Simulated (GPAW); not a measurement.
# Ti K ELNES/XANES of TiPd3 (Pm-3m) from DFT, part 2 of 3

Aim: the near-edge shape at the Ti K edge of TiPd3 (Pm-3m), and what the core hole does to it.

GPAW 26.7.0; X-ray absorption from dipole matrix elements to empty bands, plane-wave PAW LDA.

So far. Step 2 (Ground state of the crystal): The mesh shows no gap, so the system is treated as a metal and the core electron is put at the Fermi level (neutral cell). Step 3 (Spectrum without a core hole, Ti atom 4): Main maxima below 30 eV (height): 1.5 eV (0.98), 4.0 eV (0.84), 14.1 eV (1.78) and 21.1 eV (1.35). A K edge sees empty p states, which here mix into the lowest empty bands, so that weight starts at the zero.

## Step 5: Spectrum with XCH, Ti atom 4

The holes are 5.4 Å apart. In GPAW the data set carries the hole's charge, so charge=0 means a charged cell and charge=-1 a neutral one. The excited electron is kept in the cell, where it fills the lowest empty states and screens the hole. After the field has converged, empty bands are computed with the density fixed and the dipole matrix elements are summed.

xas.py reads:

```python
import numpy as np
from ase import Atoms
from ase.parallel import parprint, paropen
from gpaw import GPAW, PW, FermiDirac, Mixer, MixerDif, setup_paths
from gpaw.test import gen
setup_paths.insert(0, '.')
gen('Ti', name='fch1s', xcname='LDA', corehole=(1, 0, 1), write_xml=True)
from gpaw.mpi import world
world.barrier()

atoms = Atoms('Pd6Ti2',
    cell=[[3.82, 0, 3.82],
     [0, 3.82, 3.82],
     [-3.82, 0, 3.82]],
    scaled_positions=[[0, 0.5, 0.5],
     [0.5, 0.5, 0],
     [0.5, 0, 0],
     [0, 0, 0.5],
     [0, 0.5, 0],
     [0.5, 0.5, 0.5],
     [0, 0, 0],
     [0.5, 0, 0.5]],
    pbc=True)
atoms.calc = calc = GPAW(legacy_gpaw=True, mode=PW(430, force_complex_dtype=True), xc='LDA', setups={6: 'fch1s'},
    kpts={'size': (7, 7, 7), 'gamma': True}, occupations=FermiDirac(0.1),
    charge=-1, mixer=Mixer(0.1, 5, 50), maxiter=150,
    convergence={'density': 0.0001, 'eigenstates': 1e-6}, txt='scf.txt')
energy = atoms.get_potential_energy() + calc.get_reference_energy()
ef = calc.get_fermi_level()
out = dict(energy=energy, fermi=ef, forces=atoms.get_forces().tolist())
parprint(f'all-electron energy {energy:.4f} eV, Fermi level {ef:.4f} eV')
ev = np.array([[calc.get_eigenvalues(k, s) for k in range(len(calc.get_ibz_k_points()))] for s in range(calc.get_number_of_spins())])
out['homo'], out['lumo'], out['counts'] = ev[ev < ef].max(), ev[ev > ef].min(), sorted(set((ev < ef).sum((0, 2)).tolist()))
out['filled'] = (ev[:, 0] < ef).sum(1).tolist()

from ase.units import Ha
from gpaw.xas import dipole_matrix_elements
nb = int(calc.get_number_of_electrons() / 2) + 109
top, nb = nb, nb + 8 + nb // 12
nscf = calc.fixed_density(kpts={'size': (7, 7, 7), 'gamma': True}, nbands=nb,
    convergence={'bands': top, 'eigenstates': 5e-3}, maxiter=60, txt='nscf.txt')
cell = atoms.cell.array
ops = [cell.T @ U.T @ np.linalg.inv(cell.T) for U in nscf.wfs.kd.symmetry.op_scc]
E = np.arange(-6, 34, 0.1)
fwhm = np.interp(E, [4, 25], [0.94, 3.5])
Y, X, zero, highest = 0, 0, 1e9, 1e9
for spin in range(nscf.get_number_of_spins()):
    wfs = nscf.wfs
    mine = wfs.bd.get_slice()  # this rank's bands
    A = dipole_matrix_elements(wfs.setups[6])
    eps = np.zeros((wfs.kd.nibzkpts, nb))
    d = np.zeros((3, A.shape[1], wfs.kd.nibzkpts, nb), complex)
    for kpt in wfs.kpt_u:
        if kpt.s == spin and 6 in kpt.P_ani:
            eps[kpt.k, mine] = kpt.eps_n * Ha
            d[:, :, kpt.k, mine] = (kpt.weight * wfs.nspins / 2) ** 0.5 * np.inner(A, kpt.P_ani[6])
    world.sum(eps)
    world.sum(d)
    T = np.einsum('amkn,bmkn->abkn', d, d.conj()).real
    T = sum(np.einsum('ai,ijkn,bj->abkn', R, T, R) for R in ops) / len(ops)
    empty = eps > ef
    zero, highest = min(zero, eps[empty].min()), min(highest, eps[:, top - 1].min())
    lines = [(eps, T, empty)] if spin == 0 else lines + [(eps, T, empty)]
for eps, T, empty in lines:
    f = np.einsum('aakn->akn', T).reshape(3, -1)
    x = eps.ravel() - zero
    w = np.interp(x, E, fwhm) / 2.35482
    g = np.exp(-0.5 * ((E[:, None] - x) / w) ** 2) / (w * (2 * np.pi) ** 0.5)
    Y = Y + (f * empty.ravel()) @ g.T
    X = X + (f * ~empty.ravel()) @ g.T
out.update(E=E.round(2).tolist(), xas=Y.tolist(), xes=X.tolist(), zero=zero, valid=highest - zero, nk=len(eps), nb=nb)
for i in range(0, len(E), 10):
    parprint(f'{E[i]:7.2f}', *(f'{v:10.3e}' for v in Y[:, i]))
import json
with paropen('out.json', 'w') as f:
    json.dump(out, f)
```

Run with:

```console
$ OMP_NUM_THREADS=1 mpirun -n 4 gpaw python xas.py
```

Numbers of over 12 decimals in the logs are rounded to 6 here.

The program printed:

```text
Input parameters:
  charge: -1
  convergence: {density: 0.0001,
                eigenstates: 1e-06}
  kpts: {gamma: True,
         size: (7, 7, 7)}
  maxiter: 150
  mixer: {backend: pulay,
          beta: 0.1,
          method: separate,
          nmaxold: 5,
          weight: 50}
  mode: {ecut: 430.0,
         force_complex_dtype: True,
         name: pw}
  occupations: {fixmagmom: False,
                name: fermi-dirac,
                width: 0.1}
  setups: {6: fch1s}

Initialize ...

[... PAW data sets ...]

Reference energy: -863954.027362  # eV

Spin-paired calculation

[... convergence settings ...]
Symmetries present (total): 48
  [... symmetry matrices ...]

343 k-points: 7 x 7 x 7 Monkhorst-Pack grid
20 k-points in the irreducible part of the Brillouin zone
       k-points in crystal coordinates                weights
   0:     0.00000000    0.00000000    0.00000000          1/343
   1:     0.14285714    0.14285714    0.00000000          8/343
   2:     0.14285714    0.14285714    0.14285714          6/343
   3:     0.28571429    0.14285714    0.00000000         12/343
   4:     0.28571429    0.28571429    0.00000000          8/343
   5:     0.28571429    0.28571429    0.14285714         24/343
   6:     0.28571429    0.28571429    0.28571429          6/343
   7:     0.42857143   -0.28571429    0.00000000         12/343
   8:     0.42857143    0.28571429   -0.42857143         24/343
   9:     0.42857143    0.28571429   -0.28571429         48/343
          ...
  19:     0.42857143    0.42857143    0.42857143          6/343

Wave functions: Plane wave expansion
  Cutoff energy: 430.000 eV
  Number of coefficients (min, max): 2229, 2281
  Pulay-stress correction: 0.000000 eV/Ang^3 (de/decut=0.000000)
  Using FFTW library
  Wavefunction extrapolation:
    Improved wavefunction reuse through dual PAW basis

Occupation numbers: Fermi-Dirac:
  width: 0.1000  # eV

Eigensolver
   Davidson(niter=2)

Densities:
  Coarse grid: 27*27*27 grid
  Fine grid: 54*54*54 grid
  Total Charge: 0.000000

Density mixing:
  Method: separate
  Backend: pulay
  Linear mixing parameter: 0.1
  old densities: 5
  Width of damping distribution: 1.1
  Damping of long wavelength oscillations: 50

[... Hamiltonian set-up ...]
Number of atoms: 8
Number of atomic orbitals: 98
Number of bands in calculation: 77
Number of valence electrons: 121
Bands to converge: occupied

... initialized

Initializing position-dependent things.

Density initialized from atomic densities
Creating initial wave functions:
  77 bands from LCAO basis set

             Pd

         Pd       Pd
            Ti

             Pd
       Pd       Pd

            Ti

Atomic positions and initial magnetic moments

Positions:
   0 Pd    -1.910000    1.910000    3.820000    ( 0.0000,  0.0000,  0.0000)
   1 Pd     1.910000    1.910000    3.820000    ( 0.0000,  0.0000,  0.0000)
   2 Pd     1.910000    0.000000    1.910000    ( 0.0000,  0.0000,  0.0000)
   3 Pd    -1.910000    0.000000    1.910000    ( 0.0000,  0.0000,  0.0000)
   4 Pd     0.000000    1.910000    1.910000    ( 0.0000,  0.0000,  0.0000)
   5 Pd     0.000000    1.910000    5.730000    ( 0.0000,  0.0000,  0.0000)
   6 Ti     0.000000    0.000000    0.000000    ( 0.0000,  0.0000,  0.0000)
   7 Ti     0.000000    0.000000    3.820000    ( 0.0000,  0.0000,  0.0000)

Unit cell:
           periodic     x           y           z      points  spacing
  1. axis:    yes    3.820000    0.000000    3.820000    27     0.1634
  2. axis:    yes    0.000000    3.820000    3.820000    27     0.1415
  3. axis:    yes   -3.820000    0.000000    3.820000    27     0.1634

  Lengths:   5.402296   5.402296   5.402296
  Angles:   60.000000  90.000000  60.000000

Effective grid spacing dv^(1/3) = 0.1783

iter:   1  -125.112034
iter:   2   -71.033915   -0.38  -1.00
iter:   3   -66.613351   -1.14  -1.32
iter:   4   -63.727091   -0.98  -1.39
iter:   5   -63.593459   -1.90  -1.79
iter:   6   -63.466678   -2.95  -1.90
iter:   7   -63.364476   -2.58  -1.97
iter:   8   -63.305131   -2.98  -2.44
iter:   9   -63.275093   -3.80  -2.34
iter:  10   -63.266869c  -3.78  -2.56
iter:  11   -63.266427c  -5.09  -2.95
iter:  12   -63.265424c  -4.21  -2.95
iter:  13   -63.266136c  -4.96  -3.25
iter:  14   -63.266534c  -5.48  -3.72
iter:  15   -63.266009c  -5.71  -3.73
iter:  16   -63.265882c  -6.21c -4.14c

Converged after 16 iterations.

Dipole moment: (-0.000000, -0.000000, -0.000000) |e|*Ang

Energy contributions relative to reference atoms: (reference = -863954.027362)

Kinetic:        +20.958155
Potential:      -46.800349
External:        +0.000000
XC:             -36.104349
Entropy (-ST):   -0.250221
Local:           -1.194229
SIC:             +0.000000
--------------------------
Free energy:    -63.390993
Extrapolated:   -63.265882

Showing only first 2 kpts
 Kpt  Band  Eigenvalues  Occupancy
  0    58     11.02970    0.43130
  0    59     11.02970    0.43129
  0    60     11.08100    0.28268
  0    61     11.80646    0.00023

  1    58     10.59112    1.91334
  1    59     11.20169    0.09385
  1    60     11.20169    0.09385
[...]
Fermi level: 10.90058

No gap
No difference between direct/indirect transitions

Forces in eV/Ang:
  0 Pd    0.00000    0.00000   -0.00000
  1 Pd   -0.00000   -0.00000   -0.00000
  2 Pd    0.00000    0.00000    0.00000
  3 Pd    0.00000    0.00000   -0.00000
  4 Pd   -0.00000    0.00000   -0.00000
  5 Pd    0.00000    0.00000    0.00000
  6 Ti    0.00000   -0.00000   -0.00000
  7 Ti    0.00000    0.00000    0.00000
Scalar-relativistic atomic LDA calculation for Ti (Titanium, Z=22)
Core hole in 1s state (1s occupation: 1.0)
600 radial gridpoints.
|------------------------------------------------|
|------------------------------------------------|
[... the atom generator's iteration count ...]

Energy contributions:
-------------------------
Kinetic:     +672.671614
XC:           -34.028348
Potential:  -1307.172598
-------------------------
Total:       -668.529332

state      eigenvalue         ekin         rmax
-----------------------------------------------
1s^1.0 :  -187.828620   240.500426        0.045
2s^2.0 :   -22.002726    43.832967        0.262
2p^6.0 :   -18.989232    43.629197        0.209
3s^2.0 :    -2.983269     9.467322        0.829
3p^6.0 :    -2.108060     8.391345        0.840
3d^2.0 :    -0.666650     5.344221        0.850
4s^2.0 :    -0.460559     1.379460        2.509
4p^0.0 :    -0.300118     0.992184        2.957
-----------------------------------------------
(units: Bohr and Hartree)

Generating PAW setup
Kinetic energy of the core from tauc = 593.006445
Cutoffs:
rc(s)=2.400
rc(p)=2.000
rc(d)=2.000
rc(vbar)=1.800
rc(comp)=2.300
rc(nct)=2.400

Kinetic energy of the core states: 589.941539
Charge: 1.0
Core electrons: 9.0
Valence electrons: 12.0
Pseudo-core charge: 0.000000
Shape function alpha=1.890
Pseudo-electron charge 5.350237
state    eigenvalue         norm
--------------------------------
3s(2) :    -2.983269     0.223229
4s(2) :    -0.460559     1.020774
3p(6) :    -2.108060     0.336604
4p(0) :    -0.300118     0.967107
3d(2) :    -0.666650     0.421304
*d    :     0.333350
--------------------------------

Diagonalizing with gridspacing h=0.050

state   all-electron     PAW
-------------------------------
3s:      -2.983269    -2.983558
3p:      -2.108060    -2.108705
3d:      -0.666650    -0.667242
*f:                   -0.026873
-------------------------------
all-electron energy -864017.2932 eV, Fermi level 10.9006 eV
[...]
31.00  3.561e-07  3.561e-07  3.561e-07
  32.00  3.671e-07  3.671e-07  3.671e-07
  33.00  3.680e-07  3.680e-07  3.680e-07
```

Run time: 57 s. Hardware: 4 MPI ranks of AMD EPYC 7R43, shared host; peak memory 0.36 GiB.

The Ti K spectrum, Ti atom 4, excited-electron core hole (neutral cell) (energy from the lowest empty level; intensity scaled to a mean of 1 over the first 20 eV):

```tsv
E (eV)	intensity
-2.0	0.00
-0.5	0.08
1.0	0.73
2.5	0.59
4.0	0.83
5.5	0.68
7.0	0.47
8.5	0.67
10.0	0.88
11.5	1.25
13.0	1.68
14.5	1.76
16.0	1.44
17.5	1.03
19.0	0.99
20.5	1.25
22.0	1.18
23.5	0.82
25.0	0.68
26.5	0.72
28.0	0.73
29.5	0.72
31.0	0.75
```

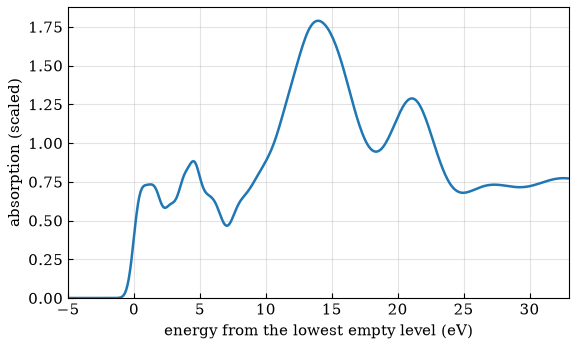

The Ti K edge, Ti atom 4, excited-electron core hole (neutral cell): main maxima at 4.5, 14.0 and 21.1 eV.

Main maxima below 30 eV (height): 1.3 eV (0.73), 4.5 eV (0.88), 14.0 eV (1.79) and 21.1 eV (1.29). A K edge sees empty p states. The weak features of the first eV are p character mixed into the empty d bands; the main 4p edge lies above them.

The total-energy difference is 4970.72 eV. One term is added: -22.68 eV, since the hole is spin-paired here and a spin-polarised one costs that much less in the free atom (computed apart). The photon energy is then 4948.04 eV. The tabulated edge of the element is 4966 eV. The functional leaves an error in such absolute values: in the free atom LDA prices this hole 13.2 eV below PBE (computed apart), and PBE is itself good to a few eV.

## Step 6: Spectrum with FCH, Ti atom 4

The holes are 5.4 Å apart. In GPAW the data set carries the hole's charge, so charge=0 means a charged cell and charge=-1 a neutral one. The excited electron is left out and a uniform background balances the charge. After the field has converged, empty bands are computed with the density fixed and the dipole matrix elements are summed.

Changed against the first core-hole run: core hole to FCH.

Edit xas.py of step 5 so:

```diff
@@ -25,3 +25,3 @@
     kpts={'size': (7, 7, 7), 'gamma': True}, occupations=FermiDirac(0.1),
-    charge=-1, mixer=Mixer(0.1, 5, 50), maxiter=150,
+    charge=0, mixer=Mixer(0.1, 5, 50), maxiter=150,
     convergence={'density': 0.0001, 'eigenstates': 1e-6}, txt='scf.txt')
```

The program printed:

```text
Input parameters:
  convergence: {density: 0.0001,
                eigenstates: 1e-06}
  kpts: {gamma: True,
         size: (7, 7, 7)}
  maxiter: 150
  mixer: {backend: pulay,
          beta: 0.1,
          method: separate,
          nmaxold: 5,
          weight: 50}
  mode: {ecut: 430.0,
         force_complex_dtype: True,
         name: pw}
  occupations: {fixmagmom: False,
                name: fermi-dirac,
[...]
*d    :     0.333350
--------------------------------

Diagonalizing with gridspacing h=0.050

state   all-electron     PAW
-------------------------------
3s:      -2.983269    -2.983558
3p:      -2.108060    -2.108705
3d:      -0.666650    -0.667242
*f:                   -0.026873
-------------------------------
all-electron energy -864028.0228 eV, Fermi level 10.5010 eV
[...]
32.00  3.604e-07  3.604e-07  3.604e-07
  33.00  3.659e-07  3.659e-07  3.659e-07
[key lines of the parts left out:]
Converged after 17 iterations.
Dipole moment: (0.000000, 0.000000, 0.000000) |e|*Ang
Free energy:    -74.088207
Fermi level: 10.50099
```

Elapsed: 57 s, on 4 MPI ranks; peak memory 0.36 GiB.

```tsv
E (eV)	first run	this run
-2.0	0.00	0.00
-1.0	0.00	0.00
0.0	0.40	0.33
1.0	0.73	0.67
2.0	0.63	0.69
3.0	0.62	0.63
4.0	0.83	0.81
5.0	0.78	0.88
6.0	0.64	0.67
7.0	0.47	0.52
8.0	0.62	0.56
9.0	0.74	0.70
10.0	0.88	0.84
11.0	1.10	1.02
12.0	1.40	1.31
13.0	1.68	1.60
14.0	1.79	1.80
15.0	1.69	1.77
16.0	1.44	1.57
17.0	1.14	1.26
18.0	0.96	1.01
19.0	0.99	0.95
20.0	1.17	1.09
21.0	1.29	1.26
22.0	1.18	1.25
23.0	0.93	1.04
24.0	0.73	0.80
25.0	0.68	0.69
26.0	0.71	0.70
27.0	0.73	0.73
28.0	0.73	0.74
29.0	0.72	0.72
30.0	0.72	0.72
31.0	0.75	0.74
32.0	0.77	0.77
```

The scaled spectrum changes by 6 % r.m.s. The highest intensity below 24 eV goes from 14.0 eV (1.79) to 14.4 eV (1.81).

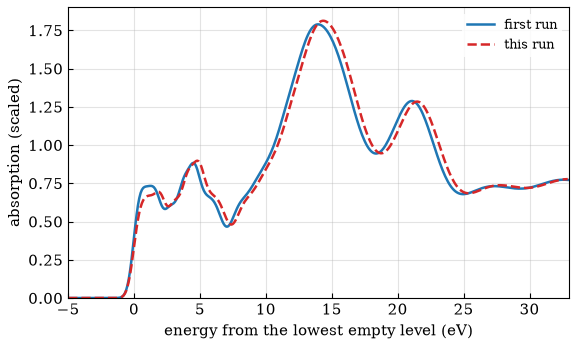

The effect of the change (core hole to FCH).

The photon energy of the zero moves by -0.15 eV.

## Step 7: Cell without a hole, the energy reference

The cell changes for the next run, so it gets a reference energy of its own.

scf.py reads:

```python
import numpy as np
from ase import Atoms
from ase.parallel import parprint, paropen
from gpaw import GPAW, PW, FermiDirac, Mixer, MixerDif, setup_paths
from gpaw.test import gen
setup_paths.insert(0, '.')
gen('Ti', name='nch1s', xcname='LDA', corehole=(1, 0, 0), write_xml=True)
from gpaw.mpi import world
world.barrier()

atoms = Atoms('Pd3Ti',
    cell=[[3.82, 0, 0],
     [0, 3.82, 0],
     [0, 0, 3.82]],
    scaled_positions=[[0.5, 0.5, 0],
     [0.5, 0, 0.5],
     [0, 0.5, 0.5],
     [0, 0, 0]],
    pbc=True)
atoms.calc = calc = GPAW(legacy_gpaw=True, mode=PW(430, force_complex_dtype=True), xc='LDA', setups={3: 'nch1s'},
    kpts={'size': (7, 7, 7), 'gamma': True}, occupations=FermiDirac(0.1),
    charge=0, mixer=Mixer(0.1, 5, 50), maxiter=150,
    convergence={'density': 0.0001, 'eigenstates': 1e-6}, txt='scf.txt')
energy = atoms.get_potential_energy() + calc.get_reference_energy()
ef = calc.get_fermi_level()
out = dict(energy=energy, fermi=ef, forces=atoms.get_forces().tolist())
parprint(f'all-electron energy {energy:.4f} eV, Fermi level {ef:.4f} eV')
ev = np.array([[calc.get_eigenvalues(k, s) for k in range(len(calc.get_ibz_k_points()))] for s in range(calc.get_number_of_spins())])
out['homo'], out['lumo'], out['counts'] = ev[ev < ef].max(), ev[ev > ef].min(), sorted(set((ev < ef).sum((0, 2)).tolist()))
out['filled'] = (ev[:, 0] < ef).sum(1).tolist()
import json
with paropen('out.json', 'w') as f:
    json.dump(out, f)
```

Run with:

```console
$ OMP_NUM_THREADS=1 mpirun -n 4 gpaw python scf.py
```

The program printed:

```text
Input parameters:
  convergence: {density: 0.0001,
                eigenstates: 1e-06}
  kpts: {gamma: True,
         size: (7, 7, 7)}
  maxiter: 150
  mixer: {backend: pulay,
          beta: 0.1,
          method: separate,
          nmaxold: 5,
          weight: 50}
  mode: {ecut: 430.0,
         force_complex_dtype: True,
         name: pw}
  occupations: {fixmagmom: False,
                name: fermi-dirac,
[...]
4s(2) :    -0.168799     0.990650
3p(6) :    -1.425558     0.436626
4p(0) :    -0.056429     0.981035
3d(2) :    -0.164024     0.588737
*d    :     0.835976
--------------------------------

Diagonalizing with gridspacing h=0.050

state   all-electron     PAW
-------------------------------
3s:      -2.287902    -2.288205
3p:      -1.425558    -1.426242
3d:      -0.164024    -0.164519
*f:                    0.065395
-------------------------------
all-electron energy -434494.0118 eV, Fermi level 11.1916 eV
[key lines of the parts left out:]
Converged after 15 iterations.
Dipole moment: (0.000000, -0.000000, -0.000000) |e|*Ang
Free energy:    -25.853024
Fermi level: 11.19165
```

The job ended after 7.7 s (4 MPI ranks; peak memory 0.19 GiB).

(Continued in part 3 of 3.)

[Banner, clock and machine lines of the logs are left out without a mark of their own.]

[Logs are printed without paths, hosts, clocks, repeated set-up lines and the standing remarks that a program may print on its own settings, such as how far it seeks lower states.]

[Hosts, paths, dates, database ids (printed as entryN), source tags and the programs' standing remarks are cut or masked in the printed files.]

[Lists of maxima count a maximum above −3 eV only where it reaches 4 % of the highest in the window and stands out from its surroundings by 2 % of it (1.5 % where it reaches 55 %); shoulders and weaker maxima are passed over, and of the rest the first, up to two pre-edge ones and the few strongest are named.]
